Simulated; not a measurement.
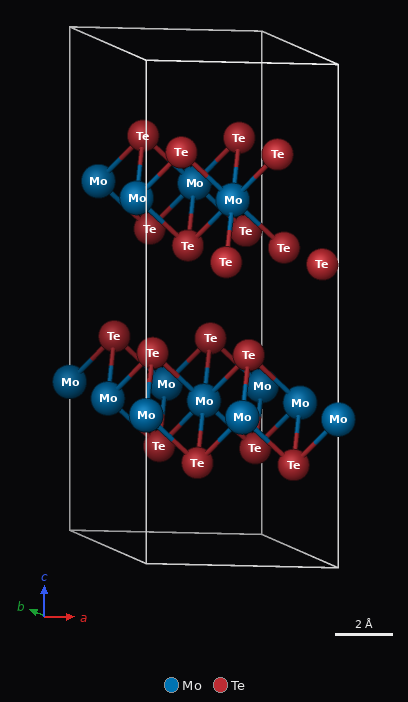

The input geometry (ball-and-stick view of the 2 × 2 repeat of the cell, with the vacuum cut short, seen slightly off an axis). An atom can appear more than once, as a periodic image.

## MoTe$_{2}$: single-point calculation

The run: single-point calculation of MoTe$_{2}$ (slab, 6 atoms in the cell). Method and program: DFT PBE+D3(BJ), scalar-relativistic, plane waves, PAW, PAW set soft_1, no spin polarisation.

Figures and captions count atoms from 1; the log counts them from 0 in places.

## Input
```yaml
crystal:
  lattice:
    - [3.4444289651, 0.0, 0.0]
    - [-1.7222144826, 2.9829629853, 0.0]
    - [0.0, 0.0, 25.0106133632]
  atoms:
    - { symbol: Mo, position: [0.0, 0.0, 0.2549978782] }
    - { symbol: Te, position: [0.3333333333, 0.6666666667, 0.3300721402] }
    - { symbol: Te, position: [0.6666666667, 0.3333333333, 0.1799236162] }
    - { symbol: Mo, position: [0.1666666667, 0.6666666667, 0.5542830886] }
    - { symbol: Te, position: [0.5, 1.3333333333, 0.6293573506] }
    - { symbol: Te, position: [0.8333333333, 1.0, 0.4792088266] }
basis:
  ecutwfc: 420
kpoints:
  mp_grid: { grid: [12, 12, 1] }
hamiltonian:
  xc: pbe
  pseudopotentials: { kind: paw, paw: { folder: soft_1 } }
  dispersion: d3bj
scf:
  occupations: { method: gaussian, width: 0.1 }
output:
  forces: true
  eigenvalues: true
efield:
  axis: 3
  dipole_correction: true
  ramp_width: 0.04
```

Machine: 1 thread of Intel Xeon (Granite Rapids), 32 GiB of memory available, shared host.

Command:
```bash
dft run input.yaml --threads 1 --pin off --max-ram 3072MiB --backend cpu --events-out ev --progress --plain --runs-dir out
```

## The program's output
```
Engine: dft, x86_64-unknown-linux-gnu
Pseudopotentials: kind: paw
Pseudopotential: Mo, paw, valence charge 14, recommended cutoff 420 eV (normal), [file]
Pseudopotential: Te, paw, valence charge 16, recommended cutoff 420 eV (normal), [file]
Functional definition: PBE
  parameter kappa = 0.804
  parameter beta = 0.06672455060314922
  exchange = pbe_x(kappa = kappa, mu = beta*pi^2/3)
  correlation = pbe_c(beta = beta)
Crystal: 6 atoms, lattice volume = 256.974 Å³
Basis set: ecut = 420 eV, 4991 PW (Γ), exchange–correlation on 48×48×360 points (8 copies of the dense FFT grid, shifted against one another)
Bands: 56, of which v1, the nominal top of the filled ones, is band 46 counted from 1 (45 counted from 0)
Symmetry: 1 space group operations
k-points: 74 of 144 (time reversal used)
Non-local potential: Mo, projectors of the file, l = 0: 3, l = 1: 2, l = 2: 2, l = 3: 1
Non-local potential: Te, projectors of the file, l = 0: 2, l = 1: 2, l = 2: 2, l = 3: 1
PAW form: soft (Blöchl's): semilocal exchange-correlation on the pseudo side does not see the compensation charge
PAW one-centre angular grid: Mo, 590 points (default); XC on 64 Gauss nodes
PAW one-centre angular grid: Te, 590 points (default); XC on 64 Gauss nodes
Initial density: superposition of atomic densities (neutral atoms: chi_scale 0, normalization atom)
Initial wavefunctions: pseudopotential atomic-orbital guess
Functional: x = pbe(κ = 0.804, μ = 0.2195149727645171), c = pbe(β = 0.06672455060314922)
SCF iter   1: F=—  HF=-37836.906095 eV  |F-HF|=—  |Δ(HF+E_count)|=         —  Δρ=3.59e-2  dr2=4.52e0  ethr=3.10e-3  p=0.000 e·Å  D=4.91e-7 V/Å  ΔV_dip=-0.00 eV  dr2_dipole=3.36e-9  V_vac-E_F(+/−)=4.93/4.93 eV  ⟨swp⟩=10.5  Hψ=18749  notcnv=0
efield: sawtooth ramp at fractional position 0.8846 (placed from the atoms, in the widest stretch of the axis that holds none; the zero of the levels goes with the place), width 0.0400; the density the first Hamiltonian is built on has a dipole p = 0.000 e·Å; the dipole correction subtracts the counter field D = 4.91e-7 V/Å, which shifts the + side's vacuum level by -0.00 eV against the − side's; the planar-averaged density in the ramp window peaks in size at 2.9e-6 e/Å³
preconditioner: auto → LDOS  [metal: Δε(μ)=0.032 eV  Ē_g=7.645 eV  σ=0.100 eV  W_gap=0.18  n_scr=60 (ndim 8)  ℏωp=13.9 eV  f_vac=0.406  D(μ)=2.09/eV (n_scr^D=8)  β→1.0]
SCF iter   2: F=—  HF=-37836.501350 eV  |F-HF|=—  |Δ(HF+E_count)|=   4.05e-1  Δρ=3.06e-2  dr2=3.33e0  ethr=3.10e-3  p=-0.001 e·Å  D=-4.33e-4 V/Å  ΔV_dip=0.01 eV  dr2_dipole=3.78e-5  V_vac-E_F(+/−)=3.87/3.86 eV  ⟨swp⟩=3.0  Hψ=9375  notcnv=0  defer=236
SCF iter   3: F=—  HF=-37835.680924 eV  |F-HF|=—  |Δ(HF+E_count)|=   8.20e-1  Δρ=5.40e-3  dr2=1.14e-1  ethr=3.10e-3  p=0.000 e·Å  D=1.16e-4 V/Å  ΔV_dip=-0.00 eV  dr2_dipole=9.09e-7  V_vac-E_F(+/−)=4.25/4.25 eV  ⟨swp⟩=3.0  Hψ=8274  notcnv=0  defer=236
SCF iter   4: F=—  HF=-37835.660653 eV  |F-HF|=—  |Δ(HF+E_count)|=   2.03e-2  Δρ=8.36e-4  dr2=3.87e-3  ethr=1.24e-4  p=-0.000 e·Å  D=-1.62e-5 V/Å  ΔV_dip=0.00 eV  dr2_dipole=2.45e-7  V_vac-E_F(+/−)=4.24/4.23 eV  ⟨swp⟩=2.0  Hψ=6383  notcnv=0  defer=231
SCF iter   5: F=—  HF=-37835.660085 eV  |F-HF|=—  |Δ(HF+E_count)|=   5.68e-4  Δρ=3.41e-4  dr2=8.29e-4  ethr=4.21e-6  p=0.000 e·Å  D=1.62e-5 V/Å  ΔV_dip=-0.00 eV  dr2_dipole=1.28e-9  V_vac-E_F(+/−)=4.19/4.20 eV  ⟨swp⟩=3.2  Hψ=8544  notcnv=0  defer=231
SCF iter   6: F=—  HF=-37835.660044 eV  |F-HF|=—  |Δ(HF+E_count)|=   4.05e-5  Δρ=8.52e-5  dr2=1.54e-5  ethr=9.01e-7  p=0.000 e·Å  D=4.43e-6 V/Å  ΔV_dip=-0.00 eV  dr2_dipole=5.71e-9  V_vac-E_F(+/−)=4.20/4.20 eV  ⟨swp⟩=2.3  Hψ=4951  notcnv=0  defer=231
SCF iter   7: F=—  HF=-37835.659936 eV  |F-HF|=—  |Δ(HF+E_count)|=   1.08e-4  Δρ=2.11e-5  dr2=1.53e-6  ethr=1.67e-8  p=-0.000 e·Å  D=-1.04e-6 V/Å  ΔV_dip=0.00 eV  dr2_dipole=2.28e-10  V_vac-E_F(+/−)=4.20/4.20 eV  ⟨swp⟩=3.0  Hψ=8867  notcnv=0  defer=231
SCF iter   8: F=—  HF=-37835.659936 eV  |F-HF|=—  |Δ(HF+E_count)|=   2.19e-7  Δρ=6.23e-6  dr2=1.86e-7  ethr=1.66e-9  p=0.000 e·Å  D=7.03e-7 V/Å  ΔV_dip=-0.00 eV  dr2_dipole=3.09e-12  V_vac-E_F(+/−)=4.20/4.20 eV  ⟨swp⟩=2.0  Hψ=7092  notcnv=0  defer=231
SCF iter   9: F=-37835.659936 eV  HF=-37835.659936 eV  |F-HF|=1.49e-8  |Δ(HF+E_count)|=   2.37e-8  Δρ=2.15e-6  dr2=9.69e-9  ethr=1.09e-10  p=0.000 e·Å  D=3.19e-7 V/Å  ΔV_dip=-0.00 eV  dr2_dipole=1.84e-11  V_vac-E_F(+/−)=4.20/4.20 eV  ⟨swp⟩=15.4  Hψ=19592  notcnv=0
SCF 1 converged in 9 iterations: F = -37835.659936 eV  dr2 = 9.69e-9
  greatest PAW one-centre occupation: 0.999 electrons in one spin orbital (limit 2), on the Mo atom at site 0 (counted from 0), in its partial waves of l = 0
SCF converged after 9 iterations
Free energy (F): -37835.659936 eV
Harris-Foulkes:  -37835.659936 eV  (|F-HF|=1.49e-8)
Internal energy: -37835.649550 eV  (E = F + TS)
E sigma→0 (E₀):  -37835.654743 eV
Entropy (-TS):   -0.010386 eV (-1.731 meV/atom)
Fermi energy:    5.797170 eV
Dipole field:    D = -0.000005 V/Å  (p = -0.000007 e·Å, saw-weighted, corrected)
Work function:   Φ+ = 4.1989 eV   Φ− = 4.1988 eV
Levels:          The Fermi level and band energies are counted from a zero that moves with the ramp; work functions are not
--- Per-component energies (eV) ---
  E_band       = -1801.833570
  E_kinetic    = 1535.489766
  E_local      = -67800.554637  (includes V_loc(G=0)·N_el)
  E_nonlocal   = 564.620979
  E_hartree    = 33326.236298
  E_xc         = -842.032239
  E_vxc        = -846.944324  (∫ρ·V_xc dr)
  E_paw        = -25111.335652  (= ΣΔE_a)
  E_vpaw       = -1906.926222  (= ΣTr[D̂ρ^β])
  E_aug_tail   = 0.000462  (compensation charges beyond the density's cutoff)
  E_efield     = 0.000000  (sawtooth field / dipole correction)
  E_vefield    = 0.000000  (∫n·V_field dr)
  E_ewald      = 20494.720791
  E_disp       = -2.795319  (pairwise vdW)
  E_smearing   = -0.010386  (= −TS)
  E_closure    = -0.000000  (closes the sum)
  Σ components = -37835.659936   (vs F -37835.659936, Δ=0.00e0)
--- Forces (eV/Å), atoms counted from 1 ---
  atom   1  Mo    -0.02303731    -0.00382128    -0.01701629
  atom   2  Te    -0.02648599    -0.00990666     0.14211518
  atom   3  Te     0.00058887     0.00013345     0.03913038
  atom   4  Mo     0.02303733     0.00382132     0.01701779
  atom   5  Te    -0.00058888    -0.00013348    -0.03912978
  atom   6  Te     0.02648598     0.00990665    -0.14211723
  max |Σ_I F_I| component: 4.45e-8 eV/Å
--- Band table (eV; the first three rows and the last of 74) ---
  k-point 0: bands = ["-55.4723", "-55.4723", "-31.4338", "-31.4338", "-31.4336", "-31.4336", "-31.4236", "-31.4235", "-31.4231", "-31.4231", "-31.3532", "-31.3530", "-31.3530", "-31.3529", "-31.3469", "-31.3466", "-31.3466", "-31.3465", "-31.3291", "-31.3284", "-31.3277", "-31.3273", "-29.6167", "-29.6167", "-29.4799", "-29.4799", "-29.4791", "-29.4791", "-7.6826", "-7.5898", "-6.9357", "-6.8018", "-0.1749", "0.2679", "2.4485", "3.3487", "3.4921", "3.4952", "3.4959", "3.4985", "4.2289", "4.7147", "5.1214", "5.1216", "5.1222", "5.1224", "7.4621", "7.4953", "7.5046", "7.5351", "9.2851", "9.4807", "9.5135", "9.5529", "9.5761", "9.6147"]
  k-point 1: bands = ["-55.4715", "-55.4715", "-31.4335", "-31.4335", "-31.4317", "-31.4317", "-31.4241", "-31.4240", "-31.4214", "-31.4214", "-31.3540", "-31.3538", "-31.3536", "-31.3536", "-31.3486", "-31.3483", "-31.3467", "-31.3466", "-31.3283", "-31.3276", "-31.3268", "-31.3264", "-29.6119", "-29.6119", "-29.4906", "-29.4906", "-29.4817", "-29.4817", "-7.5748", "-7.4820", "-6.8595", "-6.7281", "-0.0487", "0.3941", "2.2805", "2.8679", "3.5371", "3.5415", "3.5466", "3.8104", "4.2425", "4.6463", "4.9294", "4.9954", "5.0001", "5.0022", "7.0459", "7.0617", "7.4987", "7.5287", "8.8386", "8.9162", "9.3670", "9.4092", "9.4287", "9.6283"]
  k-point 2: bands = ["-55.4693", "-55.4693", "-31.4333", "-31.4333", "-31.4265", "-31.4264", "-31.4257", "-31.4256", "-31.4165", "-31.4165", "-31.3574", "-31.3573", "-31.3556", "-31.3555", "-31.3517", "-31.3515", "-31.3470", "-31.3469", "-31.3261", "-31.3256", "-31.3242", "-31.3238", "-29.5991", "-29.5991", "-29.5204", "-29.5204", "-29.4878", "-29.4878", "-7.2594", "-7.1672", "-6.6373", "-6.5136", "0.3119", "0.7513", "1.9120", "2.2876", "3.4437", "3.6031", "3.6075", "3.6519", "3.9652", "4.1884", "4.5189", "4.7952", "4.8001", "4.8200", "6.4169", "6.5365", "7.4076", "7.4469", "7.8832", "7.9787", "9.0635", "9.1194", "9.7776", "9.9914"]
  k-point 73: bands = ["-55.4601", "-55.4601", "-31.4434", "-31.4433", "-31.4254", "-31.4253", "-31.4048", "-31.4047", "-31.3960", "-31.3960", "-31.3764", "-31.3763", "-31.3629", "-31.3626", "-31.3553", "-31.3550", "-31.3486", "-31.3482", "-31.3184", "-31.3179", "-31.3127", "-31.3122", "-29.6436", "-29.6436", "-29.5447", "-29.5447", "-29.5128", "-29.5128", "-5.5222", "-5.4522", "-5.1140", "-5.0315", "-0.6659", "-0.5884", "0.4272", "0.5027", "1.7323", "2.0286", "3.0110", "3.0323", "3.2514", "3.5880", "3.8004", "3.8677", "5.2670", "5.3476", "6.6964", "6.6964", "6.7757", "6.9668", "8.7295", "8.7631", "8.8658", "8.9179", "9.6839", "9.7253"]
```

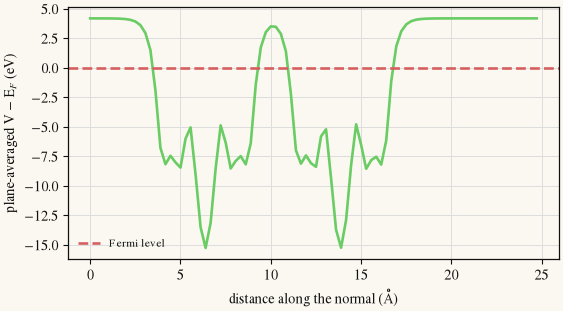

Plane average of the electrostatic potential energy of an electron across the cell, from the Fermi level. The vacuum level lies 4.20 eV above the Fermi level.

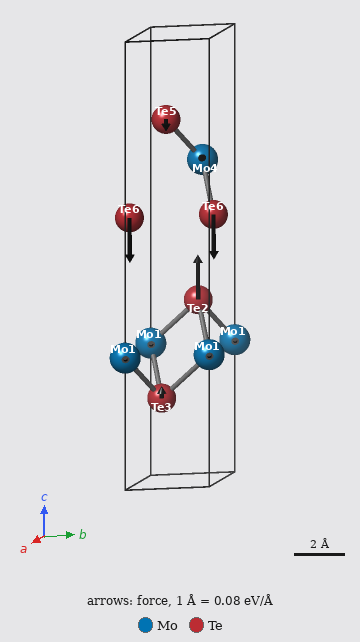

Forces on the atoms as black arrows (ball-and-stick view of the cell of the calculation, with the vacuum cut short, seen slightly off an axis; atoms are numbered from 1 in the order of the input). The largest act on Te2, Te6 (0.14 eV/Å). The geometry is not a stationary point of this energy.

## Results in brief

| quantity | value |
| --- | --- |
| outcome | converged |
| electrons treated | 92 |
| free energy | −37835.6599 eV |
| work function, top face | 4.20 eV |
| work function, bottom face | 4.20 eV |
| Fermi energy | 5.797 eV |
| gap on the k-point mesh | none (metallic) |
| work function (upper face) | 4.20 eV |
| largest force (length of the vector) | 0.145 eV/Å |
| wall time | 48 s |
| peak memory | 0.97 GiB |
